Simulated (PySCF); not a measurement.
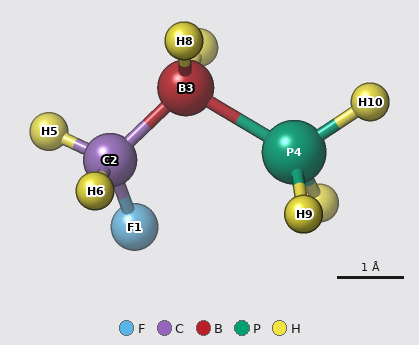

**Figure 1.** The input geometry of run A (ball-and-stick view, seen on its broad side; atoms are numbered from 1 in the order of the input).

## What a change does: NMR shielding calculation on CH$_{7}$BFP

System: CH$_{7}$BFP, SMILES FC[BH2-][PH3+].
Method of run A: GIAO PBE0/STO-3G NMR shielding, non-relativistic, gas phase (PySCF 2.14.0).

The geometry comes from this level: PBE0-D3(BJ)/def2-SVP. Text and figures count atoms from 1; the logs count them from 0 in places.

### Input file, run A
```
{"job": {"kind": "nmr", "xc": "PBE0", "basis": "STO-3G", "pop": true}, "charge": 0, "multiplicity": 1}
F     -0.826156    -1.593298    -0.761539
C     -1.287537    -0.682750     0.199079
B     -0.494463     0.710934     0.069869
P      1.377030     0.235536    -0.145282
H     -2.369748    -0.540002     0.035305
H     -1.171417    -1.169178     1.184760
H     -0.693840     1.323440    -0.970534
H     -0.520792     1.429341     1.058656
H      1.994986    -0.599541     0.819846
H      2.294289     1.311647    -0.170102
H      1.735084    -0.442296    -1.332197
```

The first line tells a small driver script what to run in PySCF; the rest is the geometry in Å.

Launched with:
```bash
OMP_NUM_THREADS=1 python <driver script> task.json out
```

Hardware: 1 CPU thread, shared host.

### Output (run A)
```
coarse grid: 9224 points
cycle   1  E = -501.9212532082  dE = -3.989e-02  |g| = 3.580e-01  |ddm| = 3.605e+00
cycle   2  E = -501.9580476848  dE = -3.679e-02  |g| = 2.537e-01  |ddm| = 1.056e+00
cycle   3  E = -501.9798165251  dE = -2.177e-02  |g| = 3.823e-02  |ddm| = 3.976e-01
cycle   4  E = -501.9802716646  dE = -4.551e-04  |g| = 9.359e-03  |ddm| = 6.490e-02
cycle   5  E = -501.9803000175  dE = -2.835e-05  |g| = 1.103e-03  |ddm| = 1.398e-02
cycle   6  E = -501.9803004737  dE = -4.562e-07  |g| = 2.546e-04  |ddm| = 2.107e-03
final grid: 83552 points
cycle   7  E = -501.9552111178  dE = -7.664e-06  |g| = 4.755e-03  |ddm| = 1.613e-02
cycle   8  E = -501.9552131661  dE = -2.048e-06  |g| = 4.134e-03  |ddm| = 1.238e-02
cycle   9  E = -501.9552187406  dE = -5.575e-06  |g| = 2.544e-04  |ddm| = 5.659e-03
cycle  10  E = -501.9552187624  dE = -2.178e-08  |g| = 8.495e-06  |ddm| = 3.738e-04
cycle  11  E = -501.9552187624  dE = -4.172e-11  |g| = 2.405e-06  |ddm| = 2.519e-05
converged SCF energy = -501.9552187624

GIAO shielding tensors (ppm)
atom      isotropic    diamagn.    paramagn.     s11        s22        s33       span
  0 F      459.655     456.651       3.004    418.845    464.497    495.621     76.776
  1 C      180.120     247.157     -67.037    147.933    162.041    230.386     82.453
  2 B      154.261     194.164     -39.903    138.413    159.441    164.927     26.514
  3 P      701.984     954.269    -252.285    687.633    691.967    726.353     38.719
  4 H       31.069      29.246       1.823     27.300     28.407     37.500     10.199
  5 H       31.470      31.141       0.328     27.920     29.306     37.183      9.263
  6 H       31.590      31.839      -0.248     27.289     30.686     36.796      9.507
  7 H       31.817      31.579       0.237     27.589     30.862     36.999      9.411
  8 H       30.197      30.314      -0.116     25.577     26.768     38.248     12.671
  9 H       30.297      29.483       0.814     25.745     26.148     38.999     13.254
 10 H       30.075      30.123      -0.048     25.251     27.006     37.968     12.717
```

The input of run B differs as follows (lines with − go, lines with + come):
```diff
-"basis": "STO-3G"
+"basis": "6-31G"
```

How does run B compare with run A?

The total energy of run B is 3739.8 kcal/mol lower, which measures the change of settings and not a stability. The HOMO goes from −3.53 to −7.72 eV. The LUMO goes from 5.81 to 0.90 eV. The dipole moment goes from 5.14 to 3.86 D. Of all shieldings, the largest change is that of P4, by −151.4 ppm. The SCF takes 12 iterations against 11. The basis functions go from 31 to 54.

### Output (run B)
```
coarse grid: 9224 points
cycle   1  E = -507.8712191886  dE =  2.119e-01  |g| = 5.143e-01  |ddm| = 2.681e+00
cycle   2  E = -507.8638512372  dE =  7.368e-03  |g| = 6.245e-01  |ddm| = 1.437e+00
cycle   3  E = -507.9374014773  dE = -7.355e-02  |g| = 6.980e-02  |ddm| = 7.137e-01
cycle   4  E = -507.9386706019  dE = -1.269e-03  |g| = 2.057e-02  |ddm| = 1.199e-01
cycle   5  E = -507.9387799941  dE = -1.094e-04  |g| = 3.202e-03  |ddm| = 2.390e-02
cycle   6  E = -507.9387830629  dE = -3.069e-06  |g| = 1.014e-03  |ddm| = 5.688e-03
final grid: 83552 points
cycle   7  E = -507.9149702602  dE = -9.282e-06  |g| = 7.389e-03  |ddm| = 1.752e-02
cycle   8  E = -507.9149628006  dE =  7.460e-06  |g| = 9.784e-03  |ddm| = 1.613e-02
cycle   9  E = -507.9149841068  dE = -2.131e-05  |g| = 9.341e-04  |ddm| = 8.489e-03
cycle  10  E = -507.9149842931  dE = -1.863e-07  |g| = 6.719e-05  |ddm| = 1.078e-03
cycle  11  E = -507.9149842940  dE = -8.489e-10  |g| = 3.312e-05  |ddm| = 1.301e-04
cycle  12  E = -507.9149842943  dE = -3.355e-10  |g| = 3.714e-06  |ddm| = 4.527e-05
converged SCF energy = -507.9149842943

GIAO shielding tensors (ppm)
atom      isotropic    diamagn.    paramagn.     s11        s22        s33       span
  0 F      441.870     473.960     -32.090    392.780    460.312    472.517     79.737
  1 C      122.582     240.677    -118.095     75.473    103.014    189.258    113.785
  2 B      145.801     188.091     -42.290    131.367    147.505    158.532     27.166
  3 P      550.622     967.377    -416.754    529.036    540.037    582.795     53.759
  4 H       27.846      28.016      -0.170     23.782     27.382     32.375      8.593
  5 H       28.189      28.336      -0.147     23.648     28.018     32.902      9.254
  6 H       29.969      28.489       1.480     25.823     29.320     34.764      8.941
  7 H       30.562      28.334       2.228     26.677     30.063     34.947      8.270
  8 H       29.210      28.828       0.382     24.914     26.158     36.557     11.643
  9 H       29.529      28.953       0.576     25.297     26.204     37.086     11.789
 10 H       28.876      28.801       0.076     24.614     26.059     35.956     11.342
```

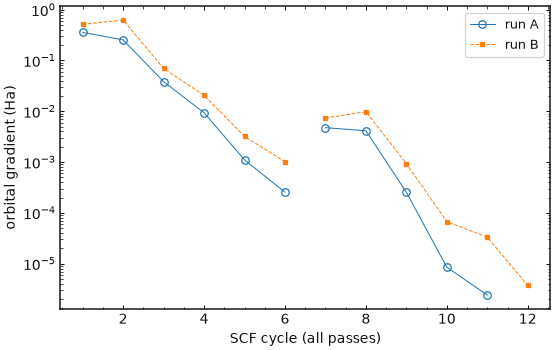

**Figure 2.** Convergence of the two runs: orbital gradient against the SCF cycle. A break in a curve parts two SCF passes (coarse and final grid). Run A takes 11 cycles in all, and run B takes 12.

### The two runs side by side

| quantity | run A | run B |
| --- | --- | --- |
| outcome | converged | converged |
| total energy (hartree) | −501.955219 | −507.914984 |
| HOMO (eV) | −3.53 | −7.72 |
| LUMO (eV) | 5.81 | 0.90 |
| dipole moment (D) | 5.14 | 3.86 |
| shielding of F1 (ppm) | 459.7 | 441.9 |
| shielding of C2 (ppm) | 180.1 | 122.6 |
| shielding of B3 (ppm) | 154.3 | 145.8 |
| shielding of P4 (ppm) | 702.0 | 550.6 |
| shielding of H5 (ppm) | 31.1 | 27.8 |
| shielding of H6 (ppm) | 31.5 | 28.2 |
| shielding of H7 (ppm) | 31.6 | 30.0 |
| SCF iterations | 11 | 12 |
| basis functions | 31 | 54 |
| wall time (shared host) | 2 s | 3.8 s |

Hardware for the timed runs behind this: one thread of Arm Neoverse V2. The machines were shared with other jobs.
